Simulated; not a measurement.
# Slab bands of Cu(111)-(√3×√3)R30°-Tl surface alloy

Wanted: the bands of Cu(111)-(√3×√3)R30°-Tl surface alloy, and its levels against the vacuum.

Method: plane-wave DFT, LDA, built-in PAW, in the first sound run; inputs show where later runs differ.

**1. The starting structure**

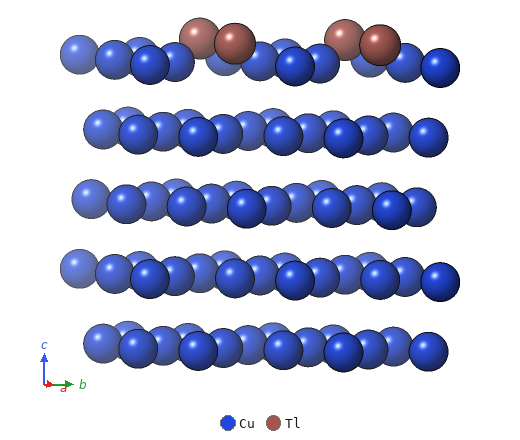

The cell as given, from the side, with the c axis up (copper blue, thallium brown). 2×2×1 cells are drawn. Some periodic images of atoms are drawn too.

The cell holds 15 atoms: 14 Cu and 1 Tl. Cell: a = 4.421 Å, b = 4.421 Å, c = 26.937 Å, α = 90.0°, β = 90.0°, γ = 60.0°. Vacuum lies along c.

**2. Relaxation**

The structure is relaxed first, because levels and dipoles at a surface follow the positions of the outer atoms.

input.yaml reads:

```yaml
crystal:
  lattice:
    - [4.4213289857, 0.0, 0.0]
    - [2.2106644929, 3.8289832201, 0.0]
    - [0.0, 0.0, 26.9369378871]
  atoms:
    - { symbol: Cu, position: [0.0, 0.33333333, 0.3341137006] }
    - { symbol: Cu, position: [0.33333333, 0.66666667, 0.3341137006] }
    - { symbol: Cu, position: [0.66666667, 0.0, 0.3341137006] }
    - { symbol: Cu, position: [0.0, 0.0, 0.4114882886] }
    - { symbol: Cu, position: [0.33333333, 0.33333333, 0.4114882886] }
    - { symbol: Cu, position: [0.66666667, 0.66666667, 0.4114882886] }
    - { symbol: Cu, position: [0.0, 0.66666667, 0.4888628766] }
    - { symbol: Cu, position: [0.33333333, 0.0, 0.4888628766] }
    - { symbol: Cu, position: [0.66666667, 0.33333333, 0.4888628766] }
    - { symbol: Cu, position: [0.0, 0.33333333, 0.5662374647] }
    - { symbol: Cu, position: [0.33333333, 0.66666667, 0.5662374647] }
    - { symbol: Cu, position: [0.66666667, 0.0, 0.5662374647] }
    - { symbol: Cu, position: [0.0, 0.0, 0.6436120527] }
    - { symbol: Cu, position: [0.33333333, 0.33333333, 0.6436120527] }
    - { symbol: Tl, position: [0.66666667, 0.66666667, 0.6658862994] }
kpoints:
  mp_grid: { grid: [12, 12, 1] }
hamiltonian:
  xc: lda
scf:
  occupations: { method: fermi_dirac, width: 0.1 }
  convergence: { dr2_threshold: 1.0e-08 }
efield:
  axis: 3
  dipole_correction: true
  ramp_position: 0.97
  ramp_width: 0.06
relax:
  f_tol: 0.01
  max_steps: 60
  constraints: [{ sites: [0, 1, 2, 3, 4, 5] }]
output:
  write_potential: true
  write_density: true
  volumetric_format: npy
```

The run is started by

```
dft run input.yaml --threads 4 --pin off --max-ram 12288MiB --backend cpu --events-out ev --progress --plain --runs-dir out
```

Numbers of over 12 decimals in the logs are rounded to 6 here.

Log:

```text
Engine: dft, aarch64-unknown-linux-gnu
Pseudopotentials: kind: paw
Pseudopotential: Cu, paw, valence charge 19, recommended cutoff 420 eV (normal), Cu.paw
Pseudopotential: Tl, paw, valence charge 13, recommended cutoff 420 eV (normal), Tl.paw
Functional definition: SPW92
  exchange = slater_x
  correlation = pw_c
Crystal: 15 atoms, lattice volume = 456.021 Å³
Basis set: ecut = 420 eV, 8965 PW (Γ)
Bands: 168, of which v1, the nominal top of the filled ones, is band 140 counted from 1 (139 counted from 0)
Symmetry: 6 space group operations
Space group: P31m (ITA 157), of the structure as read, at distance tolerance 7.7e-5 Å
k-points: 19 of 144 (time reversal used)
Non-local potential: Cu, projectors of the file, l = 0: 3, l = 1: 2, l = 2: 3, l = 3: 1
Non-local potential: Tl, projectors of the file, l = 0: 2, l = 1: 2, l = 2: 2, l = 3: 1
PAW form: soft (Blöchl's): semilocal exchange-correlation on the pseudo side does not see the compensation charge
PAW frozen core: Cu, regenerated for the run's functional, and the local potential with it (the file was generated under x = pbe(κ = 0.804, μ = 0.219515), c = pbe(β = 0.066725))
PAW frozen core: Tl, regenerated for the run's functional, and the local potential with it (the file was generated under x = pbe(κ = 0.804, μ = 0.219515), c = pbe(β = 0.066725))
PAW one-centre angular grid: Cu, 590 points (default); XC on 64 Gauss nodes
PAW one-centre angular grid: Tl, 590 points (default); XC on 64 Gauss nodes
Initial density: superposition of atomic densities (neutral atoms: chi_scale 0, normalization atom), corrected by the library's trained network
Initial wavefunctions: pseudopotential atomic-orbital guess
Functional: x = slater, c = lda
SCF iter   1: F=—  HF=-102923.127872 eV  |F-HF|=—  |Δ(HF+E_count)|=         —  Δρ=1.48e-2  dr2=6.13e-1  ethr=1.77e-3  p=0.061 e·Å  D=2.43e-2 V/Å  ΔV_dip=-0.65 eV  dr2_dipole=5.90e-2  V_vac-E_F(+/−)=4.41/5.06 eV  ⟨swp⟩=7.2  Hψ=13047  notcnv=0  defer=225
efield: sawtooth ramp at fractional position 0.9700 (set: `efield.ramp_position`, or a place that a band, a saddle search or an elastic batch's reference lends), width 0.0600; the density the first Hamiltonian is built on has a dipole p = 0.061 e·Å; the dipole correction subtracts the counter field D = 2.43e-2 V/Å, which shifts the + side's vacuum level by -0.65 eV against the − side's; the planar-averaged density in the ramp window peaks in size at 3.1e-5 e/Å³
preconditioner: auto → LDOS  [metal: Δε(μ)=0.051 eV  Ē_g=8.949 eV  σ=0.100 eV  W_gap=0.13  n_scr=122 (ndim 8)  ℏωp=22.5 eV  f_vac=0.563  D(μ)=5.40/eV (n_scr^D=12)  β→1.0]
SCF iter   2: F=—  HF=-102923.968524 eV  |F-HF|=—  |Δ(HF+E_count)|=   8.41e-1  Δρ=3.77e-2  dr2=3.46e0  ethr=2.20e-4  p=0.066 e·Å  D=2.63e-2 V/Å  ΔV_dip=-0.71 eV  dr2_dipole=1.79e-4  V_vac-E_F(+/−)=4.60/5.31 eV  ⟨swp⟩=3.0  Hψ=8112  notcnv=0  defer=307  recentre
SCF iter   3: F=—  HF=-102923.029601 eV  |F-HF|=—  |Δ(HF+E_count)|=   9.39e-1  Δρ=3.31e-3  dr2=2.93e-2  ethr=2.20e-4  p=0.060 e·Å  D=2.37e-2 V/Å  ΔV_dip=-0.64 eV  dr2_dipole=7.63e-4  V_vac-E_F(+/−)=4.50/5.14 eV  ⟨swp⟩=2.9  Hψ=7563  notcnv=0  defer=326
SCF iter   4: F=—  HF=-102923.024627 eV  |F-HF|=—  |Δ(HF+E_count)|=   4.97e-3  Δρ=1.29e-3  dr2=5.75e-3  ethr=1.05e-5  p=0.060 e·Å  D=2.38e-2 V/Å  ΔV_dip=-0.64 eV  dr2_dipole=3.35e-4  V_vac-E_F(+/−)=4.51/5.15 eV  ⟨swp⟩=2.8  Hψ=4622  notcnv=0  defer=326
SCF iter   5: F=—  HF=-102923.023916 eV  |F-HF|=—  |Δ(HF+E_count)|=   7.11e-4  Δρ=4.21e-4  dr2=9.78e-4  ethr=2.06e-6  p=0.059 e·Å  D=2.36e-2 V/Å  ΔV_dip=-0.64 eV  dr2_dipole=1.00e-4  V_vac-E_F(+/−)=4.52/5.16 eV  ⟨swp⟩=2.1  Hψ=4498  notcnv=0  defer=326
SCF iter   6: F=—  HF=-102923.023897 eV  |F-HF|=—  |Δ(HF+E_count)|=   1.91e-5  Δρ=1.58e-4  dr2=2.07e-4  ethr=3.50e-7  p=0.060 e·Å  D=2.36e-2 V/Å  ΔV_dip=-0.64 eV  dr2_dipole=1.72e-5  V_vac-E_F(+/−)=4.53/5.16 eV  ⟨swp⟩=2.0  Hψ=4367  notcnv=0  defer=326
SCF iter   7: F=—  HF=-102923.023888 eV  |F-HF|=—  |Δ(HF+E_count)|=   9.15e-6  Δρ=5.92e-5  dr2=3.03e-5  ethr=7.43e-8  p=0.060 e·Å  D=2.36e-2 V/Å  ΔV_dip=-0.64 eV  dr2_dipole=2.28e-6  V_vac-E_F(+/−)=4.53/5.17 eV  ⟨swp⟩=1.5  Hψ=3167  notcnv=0  defer=326
SCF iter   8: F=—  HF=-102923.023930 eV  |F-HF|=—  |Δ(HF+E_count)|=   4.21e-5  Δρ=2.05e-5  dr2=1.99e-6  ethr=1.09e-8  p=0.060 e·Å  D=2.37e-2 V/Å  ΔV_dip=-0.64 eV  dr2_dipole=5.75e-8  V_vac-E_F(+/−)=4.53/5.17 eV  ⟨swp⟩=2.0  Hψ=4195  notcnv=0  defer=326
SCF iter   9: F=—  HF=-102923.024609 eV  |F-HF|=—  |Δ(HF+E_count)|=   6.79e-4  Δρ=1.73e-5  dr2=1.05e-6  ethr=7.14e-10  p=0.060 e·Å  D=2.37e-2 V/Å  ΔV_dip=-0.64 eV  dr2_dipole=6.68e-8  V_vac-E_F(+/−)=4.54/5.17 eV  ⟨swp⟩=2.4  Hψ=5323  notcnv=0  defer=326
SCF iter  10: F=—  HF=-102923.024609 eV  |F-HF|=—  |Δ(HF+E_count)|=   9.71e-8  Δρ=9.63e-6  dr2=4.20e-7  ethr=3.76e-10  p=0.060 e·Å  D=2.37e-2 V/Å  ΔV_dip=-0.64 eV  dr2_dipole=1.15e-7  V_vac-E_F(+/−)=4.54/5.17 eV  ⟨swp⟩=2.0  Hψ=4654  notcnv=0  defer=326
SCF iter  11: F=—  HF=-102923.024609 eV  |F-HF|=—  |Δ(HF+E_count)|=   2.77e-7  Δρ=3.77e-6  dr2=6.76e-8  ethr=1.51e-10  p=0.060 e·Å  D=2.37e-2 V/Å  ΔV_dip=-0.64 eV  dr2_dipole=2.46e-8  V_vac-E_F(+/−)=4.54/5.17 eV  ⟨swp⟩=1.9  Hψ=4104  notcnv=0  defer=326
SCF iter  12: F=-102923.024609 eV  HF=-102923.024609 eV  |F-HF|=3.93e-9  |Δ(HF+E_count)|=   5.61e-8  Δρ=7.93e-7  dr2=3.04e-9  ethr=3.58e-12  p=0.060 e·Å  D=2.37e-2 V/Å  ΔV_dip=-0.64 eV  dr2_dipole=2.32e-10  V_vac-E_F(+/−)=4.54/5.17 eV  ⟨swp⟩=8.1  Hψ=22414  notcnv=0
SCF 1 converged in 12 iterations: F = -102923.024609 eV  dr2 = 3.04e-9
  greatest PAW one-centre occupation: 1.000 electrons in one spin orbital (limit 2), on the Cu atom at site 1 (counted from 0), in its partial waves of l = 0
relax step   1: F+E_penalty+E_count = -102923.02460925 eV  Δ(F+E_penalty+E_count) = +0.000e0 eV  max|allowed force component| = 4.709e-1 eV/Å  Δτ_max = 0.0000 Å  (12 SCF iters, accepted)
Initial density: handed on by an earlier stage of this run
Initial wavefunctions: those handed on with the density
iter 1 solved again at ethr=1.40e-4 eV; its pass at ethr=3.10e-3 eV (dr2=3.92e-1 eV) is discarded
SCF iter   1: F=—  HF=-102923.287858 eV  |F-HF|=—  |Δ(HF+E_count)|=         —  Δρ=1.17e-2  dr2=3.70e-1  ethr=1.40e-4  p=0.060 e·Å  D=2.37e-2 V/Å  ΔV_dip=-0.64 eV  dr2_dipole=2.73e-2  V_vac-E_F(+/−)=4.51/5.15 eV  ⟨swp⟩=1.9  Hψ=12785  notcnv=0  defer=291
[...]
preconditioner: auto → LDOS  [metal: Δε(μ)=0.046 eV  Ē_g=9.176 eV  σ=0.100 eV  W_gap=0.11  n_scr=122 (ndim 8)  ℏωp=22.5 eV  f_vac=0.571  D(μ)=4.93/eV (n_scr^D=10)  β→1.0]
SCF iter   2: F=—  HF=-102923.229913 eV  |F-HF|=—  |Δ(HF+E_count)|=   3.06e-4  Δρ=4.67e-4  dr2=7.21e-4  ethr=3.73e-7  p=0.066 e·Å  D=2.60e-2 V/Å  ΔV_dip=-0.70 eV  dr2_dipole=3.05e-6  V_vac-E_F(+/−)=4.46/5.16 eV  ⟨swp⟩=2.0  Hψ=6341  notcnv=0  defer=317
SCF iter   3: F=—  HF=-102923.229879 eV  |F-HF|=—  |Δ(HF+E_count)|=   3.43e-5  Δρ=4.77e-4  dr2=6.22e-4  ethr=2.58e-7  p=0.066 e·Å  D=2.62e-2 V/Å  ΔV_dip=-0.70 eV  dr2_dipole=1.39e-5  V_vac-E_F(+/−)=4.45/5.16 eV  ⟨swp⟩=2.3  Hψ=5532  notcnv=0  defer=317
SCF iter   4: F=—  HF=-102923.229773 eV  |F-HF|=—  |Δ(HF+E_count)|=   1.05e-4  Δρ=1.51e-4  dr2=5.94e-5  ethr=2.23e-7  p=0.066 e·Å  D=2.61e-2 V/Å  ΔV_dip=-0.70 eV  dr2_dipole=5.77e-8  V_vac-E_F(+/−)=4.45/5.16 eV  ⟨swp⟩=2.0  Hψ=4191  notcnv=0  defer=317
SCF iter   5: F=—  HF=-102923.229765 eV  |F-HF|=—  |Δ(HF+E_count)|=   8.36e-6  Δρ=5.57e-5  dr2=7.83e-6  ethr=2.13e-8  p=0.066 e·Å  D=2.61e-2 V/Å  ΔV_dip=-0.70 eV  dr2_dipole=3.33e-9  V_vac-E_F(+/−)=4.45/5.16 eV  ⟨swp⟩=2.2  Hψ=5571  notcnv=0  defer=317
SCF iter   6: F=—  HF=-102923.230418 eV  |F-HF|=—  |Δ(HF+E_count)|=   6.53e-4  Δρ=1.02e-5  dr2=5.81e-7  ethr=2.80e-9  p=0.066 e·Å  D=2.61e-2 V/Å  ΔV_dip=-0.70 eV  dr2_dipole=1.13e-7  V_vac-E_F(+/−)=4.45/5.16 eV  ⟨swp⟩=2.3  Hψ=4721  notcnv=0  defer=317
SCF iter   7: F=—  HF=-102923.230419 eV  |F-HF|=—  |Δ(HF+E_count)|=   1.52e-7  Δρ=7.62e-6  dr2=2.66e-7  ethr=2.08e-10  p=0.066 e·Å  D=2.61e-2 V/Å  ΔV_dip=-0.70 eV  dr2_dipole=4.51e-8  V_vac-E_F(+/−)=4.45/5.16 eV  ⟨swp⟩=2.8  Hψ=6016  notcnv=0  defer=317
SCF iter   8: F=—  HF=-102923.230419 eV  |F-HF|=—  |Δ(HF+E_count)|=   3.81e-8  Δρ=6.62e-6  dr2=1.60e-7  ethr=9.55e-11  p=0.066 e·Å  D=2.61e-2 V/Å  ΔV_dip=-0.70 eV  dr2_dipole=1.80e-8  V_vac-E_F(+/−)=4.45/5.16 eV  ⟨swp⟩=2.0  Hψ=4151  notcnv=0  defer=317
SCF iter   9: F=—  HF=-102923.230419 eV  |F-HF|=—  |Δ(HF+E_count)|=   1.65e-8  Δρ=2.45e-6  dr2=2.04e-8  ethr=5.74e-11  p=0.066 e·Å  D=2.61e-2 V/Å  ΔV_dip=-0.70 eV  dr2_dipole=1.28e-9  V_vac-E_F(+/−)=4.45/5.16 eV  ⟨swp⟩=2.3  Hψ=3830  notcnv=0  defer=317
SCF iter  10: F=-102923.230419 eV  HF=-102923.230419 eV  |F-HF|=3.81e-9  |Δ(HF+E_count)|=   3.25e-9  Δρ=3.97e-7  dr2=3.51e-10  ethr=3.58e-12  p=0.066 e·Å  D=2.61e-2 V/Å  ΔV_dip=-0.70 eV  dr2_dipole=5.12e-12  V_vac-E_F(+/−)=4.45/5.16 eV  ⟨swp⟩=9.1  Hψ=21154  notcnv=0
SCF 5 converged in 10 iterations: F = -102923.230419 eV  dr2 = 3.51e-10
relax step   5: F+E_penalty+E_count = -102923.23041860 eV  Δ(F+E_penalty+E_count) = -6.217e-4 eV  max|allowed force component| = 2.835e-3 eV/Å  Δτ_max = 0.0220 Å  (10 SCF iters, accepted)
NSCF: frozen V_eff on 19 k-points
the band table was solved once a step of the walk had ended and its energy, with any forces and stress, was formed, with the checks that follow a solve (14710 applications of the Hamiltonian). They found nothing against the state; the energy, forces and stress were not computed again (output.eigenvalues in the input reference)
WARN: The output density's exchange-correlation potential varies sharply where the density is thin. Do not read a vacuum level from v_tot or v_xc, or from such a field of the output density. On a cell that repeats whose density bears no net charge and no dipole along the vacuum's axis use v_es (v_loc + v_h of the components); under efield.dipole_correction with no amplitude use v_es + v_field, which holds any externa [...]
SCF converged after 10 iterations
Free energy (F): -102923.230419 eV
Harris-Foulkes:  -102923.230419 eV  (|F-HF|=3.81e-9)
Internal energy: -102923.068107 eV  (E = F + TS)
E sigma→0 (E₀):  -102923.149263 eV
Entropy (-TS):   -0.162312 eV (-10.821 meV/atom)
Fermi energy:    3.804114 eV
Dipole field:    D = 0.026061 V/Å  (p = 0.065678 e·Å, saw-weighted, corrected)
Work function:   Φ+ = 4.4533 eV   Φ− = 5.1553 eV
Levels:          The Fermi level and band energies are counted from a zero that moves with the ramp; work functions are not
--- Per-component energies (eV) ---
  E_band       = -8514.437197
  E_kinetic    = 4546.961026
  E_local      = -802114.828254  (includes V_loc(G=0)·N_el)
  E_nonlocal   = 5846.351179
  E_hartree    = 395790.248939
  E_xc         = -1474.818582
  E_vxc        = -1759.118515  (∫ρ·V_xc dr)
  E_paw        = -32181.563704  (= ΣΔE_a)
  E_vpaw       = -6617.760445  (= ΣTr[D̂ρ^β])
  E_aug_tail   = 0.002879  (compensation charges beyond the density's cutoff)
  E_efield     = 0.000856  (sawtooth field / dipole correction)
  E_vefield    = 3.461187  (∫n·V_field dr)
  E_ewald      = 326658.423873
  E_core_change = 6.153680  (= ΣΔE_core)
  E_smearing   = -0.162312  (= −TS)
  E_closure    = 0.000000  (closes the sum)
  Σ components = -102923.230419   (vs F -102923.230419, Δ=0.00e0)
--- Forces (eV/Å), atoms counted from 1 ---
  atom   1  Cu     0.00075095    -0.00130068     0.47341433
  atom   2  Cu    -0.00150189     0.00000000     0.47341433
  atom   3  Cu     0.00075095     0.00130068     0.47341433
  atom   4  Cu    -0.00000000    -0.00000000    -0.46347675
  atom   5  Cu    -0.00000000    -0.00000000    -0.46347675
  atom   6  Cu    -0.00000000    -0.00000000    -0.50010940
  atom   7  Cu    -0.00012764     0.00000000     0.00117048
  atom   8  Cu     0.00006382    -0.00011054     0.00117048
  atom   9  Cu     0.00006382     0.00011054     0.00117048
  atom  10  Cu    -0.00003860     0.00006686    -0.00086033
  atom  11  Cu     0.00007721    -0.00000000    -0.00086033
  atom  12  Cu    -0.00003860    -0.00006686    -0.00086033
  atom  13  Cu     0.00000000     0.00000000     0.00172894
  atom  14  Cu     0.00000000    -0.00000000     0.00172894
  atom  15  Tl     0.00000000     0.00000000     0.00283533
  max |Σ_I F_I| component: 4.04e-4 eV/Å
--- Band table (eV; the first three rows and the last of 19) ---
  k-point 0: bands = [... 136 lower, 3.2880, 6.5465, 6.9560, 6.9777, 6.9777, 6.9917, 6.9917, 7.0547, ... 24 higher]
  k-point 1: bands = [... 136 lower, 3.4998, 5.4633, 5.9806, 6.1022, 6.2429, 6.5644, 6.8973, 6.9290, ... 24 higher]
  k-point 2: bands = [... 136 lower, 3.9646, 4.2273, 4.7015, 5.2910, 5.5543, 5.6298, 5.9125, 6.4308, ... 24 higher]
  k-point 18: bands = [... 136 lower, 2.2191, 2.2342, 2.3823, 2.3823, 3.4999, 3.7868, 3.7868, 5.2850, ... 24 higher]
--- Relaxed structure (5 steps of the walk, 4 accepted, 0 SCFs on fresh bases) ---
  F+E_penalty+E_count = -102923.23041860 eV   max|allowed force component| = 2.835e-3 eV/Å
  atoms:
    - { symbol: Cu, position: [1.6666666935449825e-9, 0.333333, 0.3341137006] }
    - { symbol: Cu, position: [0.333333, 0.666667, 0.3341137006] }
    - { symbol: Cu, position: [0.666667, 1.6666666738076843e-9, 0.3341137006] }
    - { symbol: Cu, position: [0.0, 0.0, 0.4114882886] }
    - { symbol: Cu, position: [0.333333, 0.333333, 0.4114882886] }
    - { symbol: Cu, position: [0.666667, 0.666667, 0.4114882886] }
    - { symbol: Cu, position: [-0.000686622, 0.666667, 0.484964] }
    - { symbol: Cu, position: [0.334020, -0.000686622, 0.484964] }
    - { symbol: Cu, position: [0.666667, 0.334020, 0.484964] }
    - { symbol: Cu, position: [-1.75972763877541e-5, 0.333351, 0.558673] }
    - { symbol: Cu, position: [0.333351, 0.666667, 0.558673] }
    - { symbol: Cu, position: [0.666667, -1.7597276387802586e-5, 0.558673] }
    - { symbol: Cu, position: [-4.8918824385683485e-18, -1.5305535505579996e-18, 0.631854] }
    - { symbol: Cu, position: [0.333333, 0.333333, 0.631854] }
    - { symbol: Tl, position: [0.666667, 0.666667, 0.659610] }
```

Wall time 5.2 min (4 threads of Arm Neoverse V1, shared host); peak memory 2.2 GiB.

Relaxation path:

```tsv
step	energy less that of the first step (eV)	largest force component (eV/Å)
1	0.0000	0.4709
2	-0.1304	0.3219
3	-0.2052	0.0293
4	-0.2050	0.0475
5	-0.2058	0.0028
```

Relaxation step 4 was tried and not accepted.

The run keeps the 6 symmetry operations that it works with, so distortions that break them were not tested.

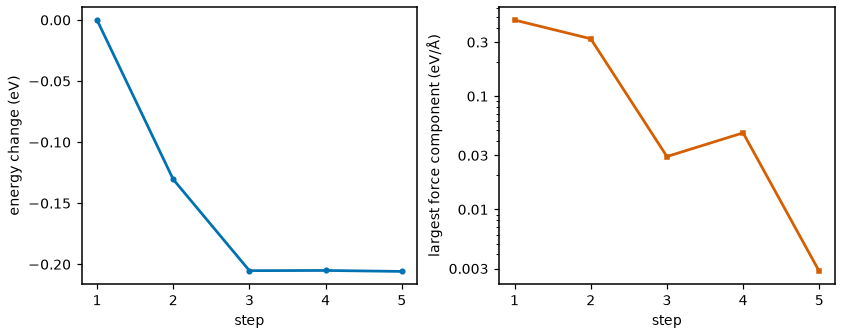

Energy and largest force along the relaxation.

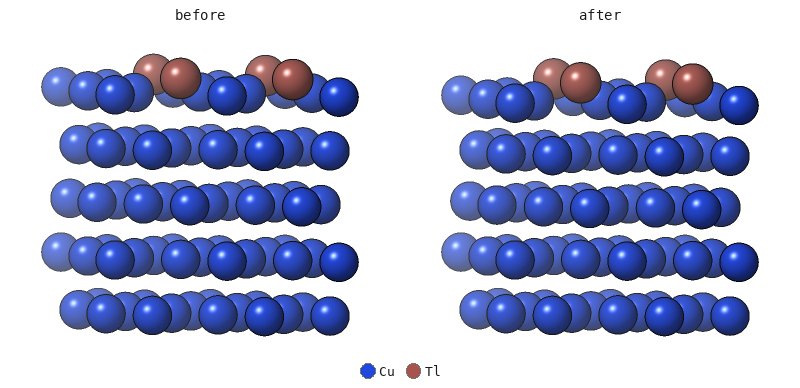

Before and after, at one scale.

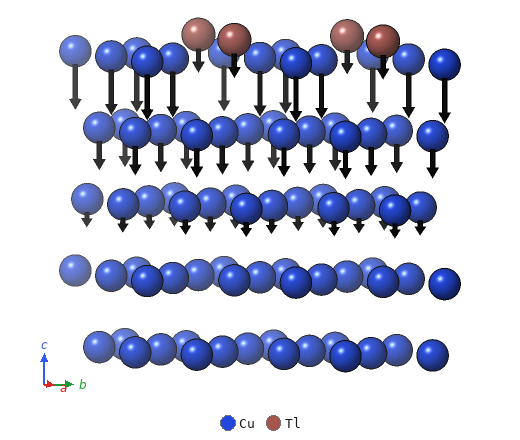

Displacements in the relaxation, exaggerated; the longest in the cell stands for 0.32 Å. 2×2×1 cells are drawn. Some periodic images of atoms are drawn too.

The atoms that moved most (Å):

```tsv
atom	dx	dy	dz	length
Cu14	0.000	0.000	-0.317	0.317
Cu13	0.000	0.000	-0.317	0.317
Cu11	0.000	0.000	-0.204	0.204
Cu10	0.000	0.000	-0.204	0.204
Cu12	0.000	0.000	-0.204	0.204
Tl15	0.000	0.000	-0.169	0.169
Cu7	-0.003	0.000	-0.105	0.105
Cu8	0.002	-0.003	-0.105	0.105
```

This step gave:

| Quantity | Value |
| --- | --- |
| energy at zero smearing | -102923.1493 eV |
| work function, upper face | 4.453 eV |
| work function, lower face | 5.155 eV |
| dipole along the normal | 0.06568 e·Å |
| step between the vacuum levels | -0.7020 eV |

The relaxation took 5 steps and lowered the energy by 0.21 eV; the largest force on the free atoms ends at 0.0028 eV/Å.

The work function of the upper face is 4.45 eV.

(Continued in part 2 of 3.)

[Logs are printed without paths, hosts, clocks, repeated set-up lines and the standing remarks that a program may print on its own settings, such as how far it seeks lower states.]

[Hosts, paths, dates, database ids (printed as entryN), source tags and the programs' standing remarks are cut or masked in the printed files.]

[Maps of the electrostatic potential energy from the program leave out the sawtooth potential of an applied field or a dipole correction, so their vacuum need not be flat; planar profiles and work functions include it.]
